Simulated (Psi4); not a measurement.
# C2H6AlCl (dimethylaluminum chloride) at B3LYP/6-311+G(d,p)

Aim: the vertical singlet–triplet gap of C2H6AlCl (dimethylaluminum chloride) at B3LYP/6-311+G**, from 2 runs. 

The results are computed with Psi4 1.11.

### 1 Starting point

C2H6AlCl has 10 atoms, charge 0, and is taken as a singlet. As SMILES, `[CH3][Al]([CH3])[Cl]`. The shape is that of a PBE0-D4/def2-TZVP optimisation.

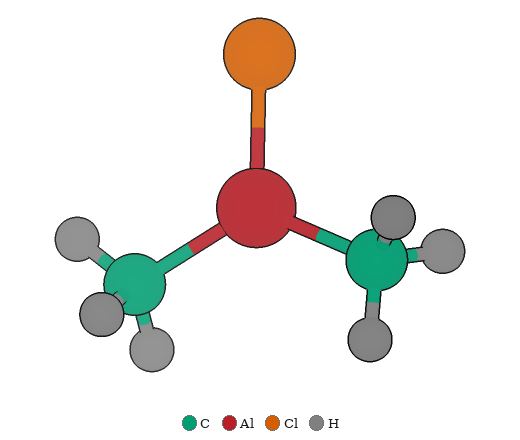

Viewed from a chosen angle; carbon teal, aluminium red, chlorine orange, hydrogen grey.

### 2 The energy at B3LYP/6-311+G(d,p)

calc.dat

```
memory 1600 mb

molecule m {
  C     -0.517700     1.358200    -0.989200
  Al    -0.252300    -0.446600    -0.322400
  C      0.742200    -0.932200     1.273500
  Cl    -1.112300    -2.038200    -1.415400
  H     -1.121400     1.383800    -1.898300
  H     -1.010200     1.981400    -0.235400
  H      0.443800     1.835600    -1.206000
  H      0.102400    -1.471200     1.979300
  H      1.158700    -0.063300     1.788800
  H      1.566900    -1.607500     1.025200
  symmetry c1
}

set {
  basis 6-311+G**
  puream true
  scf_type pk
  dft_radial_points 99
  dft_spherical_points 590
}

e_tot = energy('b3lyp')
```

Command:

```
$ psi4 -i calc.dat -o calc.out -n 1
```

calc.out:

```text
[...]
  Running in c1 symmetry.
[...]
  Nuclear repulsion =  189.762243294910661
[...]
  Multiplicity = 1
[...]
  Nalpha       = 24
  Nbeta        = 24
[...]
    Number of basis functions: 140
[...]
   @RKS iter   1:  -781.94237758418024   -1.64095e-01   8.52663e-03 DIIS/ADIIS
[...]
   @RKS iter   8:  -782.62480280999023   -1.29646e-07   6.39030e-07 DIIS
[...]
    Orbital Energies [Eh]
    ---------------------
    Doubly Occupied:
       1A   -101.523977     2A    -56.026805     3A    -10.150559
       4A    -10.150087     5A     -9.439747     6A     -7.200083
       7A     -7.197062     8A     -7.195994     9A     -4.138160
      10A     -2.695745    11A     -2.690383    12A     -2.686363
      13A     -0.801919    14A     -0.693382    15A     -0.684925
      16A     -0.417179    17A     -0.408395    18A     -0.408102
      19A     -0.402706    20A     -0.401513    21A     -0.331806
      22A     -0.327075    23A     -0.325598    24A     -0.284669
[...]
  @RKS Final Energy:  -782.62480280999023
   => Energetics <=
    Nuclear Repulsion Energy =            189.7622432949106610
    One-Electron Energy =               -1457.0345544669607989
    Two-Electron Energy =                 533.1221475640779772
    DFT Exchange-Correlation Energy =     -48.4746392020180465
    Empirical Dispersion Energy =           0.0000000000000000
    VV10 Nonlocal Energy =                  0.0000000000000000
    Total Energy =                       -782.6248028099902285
[...]
 Multipole Moments:
 ------------------------------------------------------------------------------------
     Multipole            Electronic (a.u.)      Nuclear  (a.u.)        Total (a.u.)
 ------------------------------------------------------------------------------------
 L = 1.  Multiply by 2.5417464519 to convert [e a0] to [Debye]
 Dipole X            :         -3.6750593            4.0419775            0.3669183
 Dipole Y            :         -6.6648866            7.3400190            0.6751324
 Dipole Z            :         -4.6825244            5.1492524            0.4667280
 Magnitude           :                                                    0.8990372
[...]
```

Run time: 40 s. Hardware: 1 thread of Intel Xeon Platinum 8259CL at 2.50GHz (Skylake/Cascade Lake), shared host; peak memory 1.1 GiB.

### 3 The triplet at the same level

input.dat

```
memory 1600 mb

molecule {
  0 3
  C     -0.517700     1.358200    -0.989200
  Al    -0.252300    -0.446600    -0.322400
  C      0.742200    -0.932200     1.273500
  Cl    -1.112300    -2.038200    -1.415400
  H     -1.121400     1.383800    -1.898300
  H     -1.010200     1.981400    -0.235400
  H      0.443800     1.835600    -1.206000
  H      0.102400    -1.471200     1.979300
  H      1.158700    -0.063300     1.788800
  H      1.566900    -1.607500     1.025200
  units angstrom
  symmetry c1
}

set {
  basis                6-311+G**
  reference            uks
  puream               true
  scf_type             pk
  dft_radial_points    99
  dft_spherical_points 590
  maxiter              100
}

energy('b3lyp')
```

Command:

```
$ psi4 input.dat output.dat -n 1
```

output.dat:

```text
[...]
  Running in c1 symmetry.
[...]
  Nuclear repulsion =  189.762243294910661
[...]
  Multiplicity = 3
[...]
  Nalpha       = 25
  Nbeta        = 23
[...]
    Number of basis functions: 140
[...]
   @UKS iter   1:  -781.47816967033862    3.00112e-01   9.21302e-03 ADIIS/DIIS
[...]
   @UKS iter  12:  -782.42634808423918   -9.17255e-08   6.53629e-07 DIIS
[...]
   @S^2 Observed:                2.004480106E+00
[...]
    Orbital Energies [Eh]
    ---------------------
    Alpha Occupied:
       1A   -101.535110     2A    -56.011317     3A    -10.205873
       4A    -10.205447     5A     -9.449965     6A     -7.210365
       7A     -7.209254     8A     -7.205618     9A     -4.125195
      10A     -2.679521    11A     -2.679061    12A     -2.677991
      13A     -0.810159    14A     -0.734269    15A     -0.726192
      16A     -0.445018    17A     -0.438532    18A     -0.437396
      19A     -0.435406    20A     -0.432602    21A     -0.358111
      22A     -0.357089    23A     -0.328569    24A     -0.325635
      25A     -0.092025
    Alpha Virtual:
[...]
  @UKS Final Energy:  -782.42634808423918
   => Energetics <=
    Nuclear Repulsion Energy =            189.7622432949106610
    One-Electron Energy =               -1456.2669816994061875
    Two-Electron Energy =                 532.4852139353008624
    DFT Exchange-Correlation Energy =     -48.4068236150444093
    Empirical Dispersion Energy =           0.0000000000000000
    VV10 Nonlocal Energy =                  0.0000000000000000
    Total Energy =                       -782.4263480842391800
  UHF NO Occupations:
  HONO-2 :   23  A 1.9989164
  HONO-1 :   24  A 1.0000000
[...]
 Multipole Moments:
 ------------------------------------------------------------------------------------
     Multipole            Electronic (a.u.)      Nuclear  (a.u.)        Total (a.u.)
 ------------------------------------------------------------------------------------
 L = 1.  Multiply by 2.5417464519 to convert [e a0] to [Debye]
 Dipole X            :         -3.5277202            4.0419775            0.5142573
 Dipole Y            :         -6.4125615            7.3400190            0.9274576
 Dipole Z            :         -4.5033382            5.1492524            0.6459142
 Magnitude           :                                                    1.2417099
[...]
```

Run time: 74 s. Hardware: 1 thread of Intel Xeon Platinum 8259CL at 2.50GHz (Skylake/Cascade Lake), shared host; peak memory 1.1 GiB.

### 4 Outcome

Level: B3LYP/6-311+G**.

| quantity | value |
| --- | --- |
| singlet: total energy | -782.62480 Eh |
| singlet: dipole moment | 2.29 D |
| singlet: HOMO energy | -7.75 eV |
| singlet: LUMO energy | -0.97 eV |
| singlet: HOMO–LUMO gap | 6.78 eV |
| triplet: total energy | -782.42635 Eh |
| triplet: dipole moment | 3.16 D |
| triplet: HOMO energy (highest over α and β) | -2.50 eV |
| triplet: ⟨S²⟩ | 2.004 |
| vertical energy of the triplet above the singlet | 5.400 eV |

What this shows: At this shape the triplet lies 5.40 eV (125 kcal/mol) above the singlet.
